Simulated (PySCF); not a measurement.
# C3H9Si2 (SMILES C=[C]C([SiH3])[SiH3]) (doublet): what the fields show

```xyz
14

C    -1.5930   -1.6870   -0.1189
C    -1.1408   -0.4812   -0.2667
C    -0.0053    0.3487   -0.5231
Si   -0.3299    1.8185    0.6676
Si    1.6860   -0.5374   -0.2866
H    -2.6173   -1.8897    0.1615
H    -0.9875   -2.5809   -0.2867
H    -0.0521    0.7258   -1.5490
H    -1.5804    2.4597    0.2616
H     0.7683    2.7898    0.5953
H    -0.4325    1.2989    2.0299
H     1.7661   -1.0380    1.0844
H     1.7598   -1.6493   -1.2364
H     2.7579    0.4217   -0.5550
```

Geometry: GFN2-xTB.

Computed with UKS B3LYP, pcH-1 on C H Si, non-relativistic, mean-field spin-orbit, GIAO (PySCF).

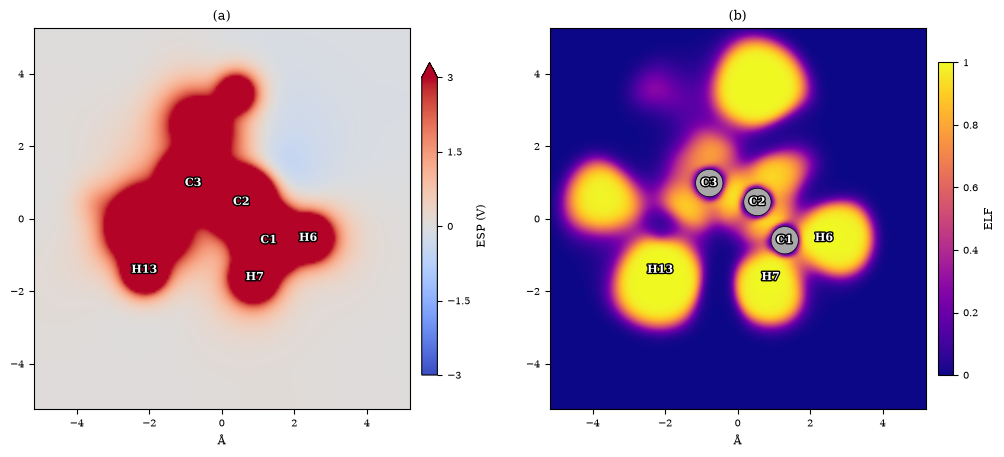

Figure 1. (a) electrostatic potential; (b) ELF on the plane of atoms C2, C1 and H7. Grey discs cover the atomic cores in the ELF map.

> What does the map show?

The plane passes through C and H nuclei. C–C (1.30 Å): the ELF peaks at about 0.90 between the atoms; a short, multiple covalent bond. C–H (1.08 Å): the ELF climbs to about 1 towards the hydrogen, as it does in any bond to H (an ordinary covalent bond to hydrogen). C–C (1.43 Å): the ELF peaks at about 0.95 between the atoms: localised, covalent bonding. In this plane, outside the dense part of the molecule, the potential is most negative (−0.5 V) near C2.

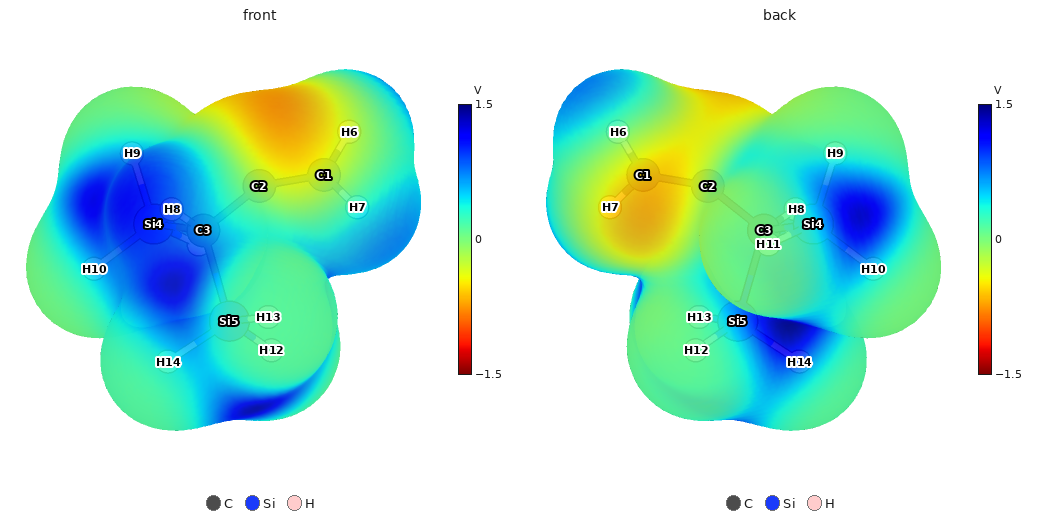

Figure 2. The electrostatic potential painted on the density surface at 0.002 e/bohr³, seen from the front and from behind; red is negative and blue positive.

> Where is the surface potential most negative and most positive?

The most negative region (about −0.8 V) lies over C1 and C2, the most positive (about +1.4 V) over Si4 and Si5.

The PySCF run behind this (14 atoms in its input) took 45 s of wall time on one thread of Intel Xeon at 2.6 GHz, with a peak memory of 0.89 GiB. The host was shared with other jobs, which can slow a run.
